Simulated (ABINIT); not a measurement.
# Zn3B: optical-spectrum calculation (part 1 of 2)

System: Zn3B (4 atoms in the cell).
Method: Kohn-Sham DFT of a periodic cell, PBE, PseudoDojo NC SR PBE v0.4 stringent, no spin polarisation (ABINIT 10.8.3).

The structure was built on a prototype by a generator; it need not be a known phase.

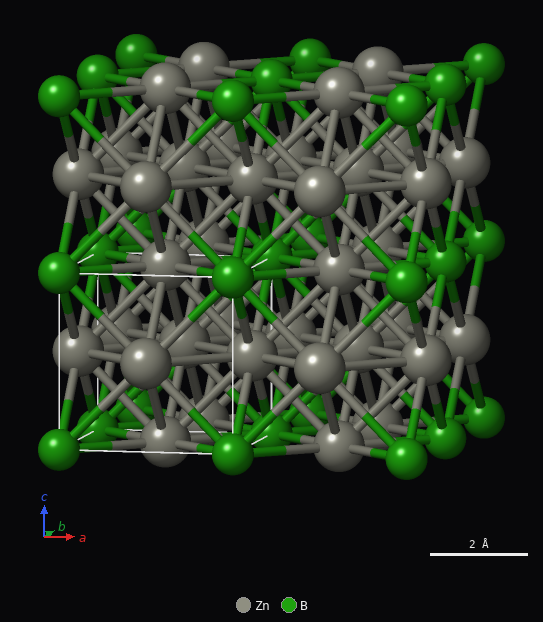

Figure 1. The structure (ball-and-stick view of the cell of the calculation, repeated 2 × 2 × 2, seen slightly off an axis). An atom can appear more than once, as a periodic image.

### Input
```
# Datasets
ndtset 3

# Pseudopotentials
pp_dirpath "./"
pseudos "Zn.upf, B.upf"

# Structure
acell 3.70646008 3.70646008 3.70646008 Angstrom
rprim
     1.0000000000     0.0000000000     0.0000000000
     0.0000000000     1.0000000000     0.0000000000
     0.0000000000     0.0000000000     1.0000000000
ntypat 2
znucl 30 5
natom 4
typat 1 1 1 2
chkprim 0
chksymtnons 0
tolsym 1.0e-6
xred
            0.0            1/2            1/2
            1/2            0.0            1/2
            1/2            1/2            0.0
            0.0            0.0            0.0

# Plane-wave basis
ecut 42.0
ecutsm 0.5

# k points
ngkpt 12 12 12
nshiftk 1
shiftk 0.5 0.5 0.5
istwfk *1

# Exchange and correlation
ixc 11

# Bands and occupations
occopt 3
tsmear 0.1 eV

# SCF cycle
nstep 80

# Output
iomode 3
prteig 0
prtebands 0

# Dataset 1: ground state
nband1 38
tolvrs1 1.0e-12
prtden1 1
prtwf1 0
kptopt1 1

# Dataset 2: empty bands at fixed density
iscf2 -3
getden2 1
nband2 42
nbdbuf2 4
tolwfr2 1.0e-12
nstep2 120
prtden2 0
kptopt2 1

# Dataset 3: wave functions and velocity matrix elements in the full zone
optdriver3 8
wfk_task3 "wfk_optics_fullbz"
getwfk3 2
nband3 38
kptopt3 1
prtevk3 1
inclvkb3 2
```

### File optic.abi
```
&FILES
 ddkfile_1 = 'runo_DS3_1_EVK.nc',
 ddkfile_2 = 'runo_DS3_2_EVK.nc',
 ddkfile_3 = 'runo_DS3_3_EVK.nc',
 wfkfile = 'runo_DS3_WFK.nc'
/
&PARAMETERS
 broadening = 0.007350,
 domega = 0.002,
 maxomega = 0.8,
 scissor = 0.000000,
 tolerance = 0.002
/
&COMPUTATIONS
 num_lin_comp = 1,
 lin_comp = 11,
 num_nonlin_comp = 0
/
```

Hardware: 4 threads of AMD EPYC (Zen 5), 32 GiB of memory available, shared host.

Launched with:
```bash
mpirun --bind-to none -np 4 abinit run.abi > log 2>&1
optic optic.abi > optic.log 2>&1
```

### Log
```
.Version 10.8.3 of ABINIT
 DATASET    1 : space group Pm -3 m (#221); Bravais cP (primitive cubic)
================================================================================
 Values of the parameters that define the memory need for DATASET  1.
     intxc =       0    ionmov =       0      iscf =       7    lmnmax =       6
     lnmax =       6     mgfft =      45  mpssoang =       3    mqgrid =    3001
     natom =       4  nloc_mem =       1    nspden =       1   nspinor =       1
    nsppol =       1      nsym =      48    n1xccc =    2501    ntypat =       2
    occopt =       3   xclevel =       2
       mpw =        4500          nfft =       91125          nkpt =          56
================================================================================
================================================================================

 DATASET    2 : space group Pm -3 m (#221); Bravais cP (primitive cubic)
================================================================================
 Values of the parameters that define the memory need for DATASET  2.
     intxc =       0    ionmov =       0      iscf =      -3    lmnmax =       6
     lnmax =       6     mgfft =      45  mpssoang =       3    mqgrid =    3001
     natom =       4  nloc_mem =       1    nspden =       1   nspinor =       1
    nsppol =       1      nsym =      48    n1xccc =    2501    ntypat =       2
    occopt =       3   xclevel =       2
       mpw =        4500          nfft =       91125          nkpt =          56
================================================================================
================================================================================

 DATASET    3 : space group Pm -3 m (#221); Bravais cP (primitive cubic)
================================================================================
 Values of the parameters that define the memory need for DATASET  3.
     intxc =       0    ionmov =       0      iscf =       7    lmnmax =       6
     lnmax =       6     mgfft =      45  mpssoang =       3    mqgrid =    3001
     natom =       4  nloc_mem =       1    nspden =       1   nspinor =       1
    nsppol =       1      nsym =      48    n1xccc =    2501    ntypat =       2
    occopt =       3   xclevel =       2
       mpw =        4500          nfft =       91125          nkpt =          56
================================================================================
================================================================================

--------------------------------------------------------------------------------
------------- Echo of variables that govern the present computation ------------
--------------------------------------------------------------------------------
 -outvars: echo values of preprocessed input variables --------
            acell      7.0041944478E+00  7.0041944478E+00  7.0041944478E+00 Bohr
              amu      6.53900000E+01  1.08110000E+01
          chkprim           0
      chksymtnons           0
             ecut      4.20000000E+01 Hartree
           ecutsm      5.00000000E-01 Hartree
           getden1          0
           getden2          1
           getden3          0
           getwfk1          0
           getwfk2          0
           getwfk3          2
             iscf1          7
             iscf2         -3
             iscf3          7
              ixc          11
           jdtset        1    2    3
                       outvar_i_n : Printing only first  50 k-points.
         kptrlatt       12    0    0      0   12    0      0    0   12
          kptrlen      8.40503334E+01
            natom           4
            nband1         38
            nband2         42
            nband3         38
           nbdbuf1          0
           nbdbuf2          4
           nbdbuf3          0
           ndtset           3
            ngfft          45      45      45
             nkpt          56
            nstep1         80
            nstep2        120
            nstep3         80
             nsym          48
           ntypat           2
                       prtocc : prtvol=0, do not print more k-points.
                       prtocc : prtvol=0, do not print more k-points.
                       prtocc : prtvol=0, do not print more k-points.
           occopt           3
        optdriver1          0
        optdriver2          0
        optdriver3          8
           prtden1          1
           prtden2          0
           prtden3          1
        prtebands           0
           prteig           0
           prtevk1          0
           prtevk2          0
           prtevk3          1
            prtwf1          0
            prtwf2          1
            prtwf3          1
           shiftk      5.00000000E-01  5.00000000E-01  5.00000000E-01
          spgroup         221
           tolsym      1.00000000E-06
           tolvrs1     1.00000000E-12
           tolvrs2     0.00000000E+00
           tolvrs3     0.00000000E+00
           tolwfr1     0.00000000E+00
           tolwfr2     1.00000000E-12
           tolwfr3     0.00000000E+00
           tsmear      3.67493222E-03 Hartree
            typat      1  1  1  2
         wfk_task1          0
         wfk_task2          0
         wfk_task3          7
                       outvars : Printing only first  50 k-points.
           xangst      0.0000000000E+00  1.8532300400E+00  1.8532300400E+00
                       1.8532300400E+00  0.0000000000E+00  1.8532300400E+00
                       1.8532300400E+00  1.8532300400E+00  0.0000000000E+00
                       0.0000000000E+00  0.0000000000E+00  0.0000000000E+00
            xcart      0.0000000000E+00  3.5020972239E+00  3.5020972239E+00
                       3.5020972239E+00  0.0000000000E+00  3.5020972239E+00
                       3.5020972239E+00  3.5020972239E+00  0.0000000000E+00
                       0.0000000000E+00  0.0000000000E+00  0.0000000000E+00
             xred      0.0000000000E+00  5.0000000000E-01  5.0000000000E-01
                       5.0000000000E-01  0.0000000000E+00  5.0000000000E-01
                       5.0000000000E-01  5.0000000000E-01  0.0000000000E+00
                       0.0000000000E+00  0.0000000000E+00  0.0000000000E+00
            znucl       30.00000    5.00000

================================================================================

 chkinp: Checking input parameters for consistency, jdtset=   1.

 chkinp: Checking input parameters for consistency, jdtset=   2.

 chkinp: Checking input parameters for consistency, jdtset=   3.

================================================================================
== DATASET  1 ==================================================================

--- !DatasetInfo
iteration_state: {dtset: 1, }
dimensions: {natom: 4, nkpt: 56, mband: 38, nsppol: 1, nspinor: 1, nspden: 1, mpw: 4500, }
cutoff_energies: {ecut:  42.0, pawecutdg:  -1.0, }
electrons: {nelect:   6.30000000E+01, charge:   0.00000000E+00, occopt:   3.00000000E+00, tsmear:   3.67493222E-03, }
meta: {optdriver: 0, ionmov: 0, optcell: 0, iscf: 7, paral_kgb: 0, }
...

 Exchange-correlation functional for the present dataset will be:
  GGA: Perdew-Burke-Ernzerhof functional - ixc=11
  J.P.Perdew, K.Burke, M.Ernzerhof, PRL 77, 3865 (1996)

 Real(R)+Recip(G) space primitive vectors, cartesian coordinates (Bohr,Bohr^-1):
 R(1)=  7.0041944  0.0000000  0.0000000  G(1)=  0.1427716  0.0000000  0.0000000
 R(2)=  0.0000000  7.0041944  0.0000000  G(2)=  0.0000000  0.1427716  0.0000000
 R(3)=  0.0000000  0.0000000  7.0041944  G(3)=  0.0000000  0.0000000  0.1427716
 Unit cell volume ucvol=  3.4361695E+02 bohr^3
 Angles (23,13,12)=  9.00000000E+01  9.00000000E+01  9.00000000E+01 degrees

 getcut: wavevector=  0.0000  0.0000  0.0000  ngfft=  45  45  45
         ecut(hartree)=     42.000   => boxcut(ratio)=   2.15330

--- Pseudopotential description ------------------------------------------------
- pspini: atom type   1  psp file is ./Zn.upf
  30.00000  20.00000  171031                  znucl, zion, pspdat
12 -101130 2 -1 1326                          pspcod,pspxc,lmax,lloc,mmax
     nproj     2     2     2

- pspini: atom type   2  psp file is ./B.upf
   5.00000   3.00000  171031                  znucl, zion, pspdat
12 -101130 1 -1 1534                          pspcod,pspxc,lmax,lloc,mmax
     nproj     2     2     0

   5.25630248E+03                                ecore*ucvol(ha*bohr**3)
--------------------------------------------------------------------------------

================================================================================

--- !BeginCycle
iteration_state: {dtset: 1, }
solver: {iscf: 7, nstep: 80, nline: 4, wfoptalg: 0, }
tolerances: {tolvrs: 1.00E-12, }
...

     iter   Etot(hartree)      deltaE(h)  residm     vres2
 ETOT  1  -626.48903421489    -6.265E+02 5.720E-01 5.912E+03
 ETOT  2  -628.37656663010    -1.888E+00 4.746E-02 9.817E+03
 ETOT  3  -629.79610323256    -1.420E+00 2.080E-01 1.198E+03
 ETOT  4  -629.91864586192    -1.225E-01 9.491E-02 3.577E+02
 ETOT  5  -629.93918099690    -2.054E-02 8.033E-03 2.309E+02
 ETOT  6  -629.97677809395    -3.760E-02 4.007E-03 4.291E+00
 ETOT  7  -629.97738802413    -6.099E-04 1.575E-03 3.835E-01
 ETOT  8  -629.97745839353    -7.037E-05 1.107E-03 3.334E-03
 ETOT  9  -629.97745847341    -7.987E-08 1.092E-03 3.008E-03
 ETOT 10  -629.97745900745    -5.340E-07 6.015E-04 2.680E-05
 ETOT 11  -629.97745901373    -6.278E-09 8.399E-04 3.839E-07
 ETOT 12  -629.97745901380    -6.480E-11 1.856E-04 1.118E-10
 ETOT 13  -629.97745901378     1.546E-11 5.597E-04 8.826E-12
 ETOT 14  -629.97745901377     1.069E-11 8.569E-05 3.783E-12
 ETOT 15  -629.97745901378    -1.080E-11 3.167E-04 1.112E-14

 At SCF step   15       vres2   =  1.11E-14 < tolvrs=  1.00E-12 =>converged.

 Cartesian components of stress tensor (hartree/bohr^3)
  sigma(1 1)=  8.68599896E-06  sigma(3 2)=  0.00000000E+00
  sigma(2 2)=  8.68599896E-06  sigma(3 1)=  0.00000000E+00
  sigma(3 3)=  8.68599896E-06  sigma(2 1)=  0.00000000E+00

--- !ResultsGS
iteration_state: {dtset: 1, }
comment   : Summary of ground state results
lattice_vectors:
- [  7.0041944,   0.0000000,   0.0000000, ]
- [  0.0000000,   7.0041944,   0.0000000, ]
- [  0.0000000,   0.0000000,   7.0041944, ]
lattice_lengths: [   7.00419,    7.00419,    7.00419, ]
lattice_angles: [ 90.000,  90.000,  90.000, ] # degrees, (23, 13, 12)
lattice_volume:   3.4361695E+02
convergence: {deltae: -1.080E-11, res2:  1.112E-14, residm:  3.167E-04, diffor: null, }
etotal    :  -6.29977459E+02
entropy   :   0.00000000E+00
fermie    :   3.09971016E-01
cartesian_stress_tensor: # hartree/bohr^3
- [  8.68599896E-06,   0.00000000E+00,   0.00000000E+00, ]
- [  0.00000000E+00,   8.68599896E-06,   0.00000000E+00, ]
- [  0.00000000E+00,   0.00000000E+00,   8.68599896E-06, ]
pressure_GPa:  -2.5555E-01
xred      :
- [  0.0000E+00,   5.0000E-01,   5.0000E-01, Zn]
- [  5.0000E-01,   0.0000E+00,   5.0000E-01, Zn]
- [  5.0000E-01,   5.0000E-01,   0.0000E+00, Zn]
- [  0.0000E+00,   0.0000E+00,   0.0000E+00,  B]
cartesian_forces: # hartree/bohr
- [ -0.00000000E+00,  -0.00000000E+00,  -0.00000000E+00, ]
- [ -0.00000000E+00,  -0.00000000E+00,  -0.00000000E+00, ]
- [ -0.00000000E+00,  -0.00000000E+00,  -0.00000000E+00, ]
- [ -0.00000000E+00,  -0.00000000E+00,  -0.00000000E+00, ]
force_length_stats: {min:   0.00000000E+00, max:   0.00000000E+00, mean:   0.00000000E+00, }
...

 Integrated electronic density in atomic spheres:
```

Cost: the ABINIT run behind this (4 atoms in its input) took 3.1 min of wall time on 4 MPI ranks of AMD EPYC 9R45 (Zen 5). The machine was shared, so the time is rough.
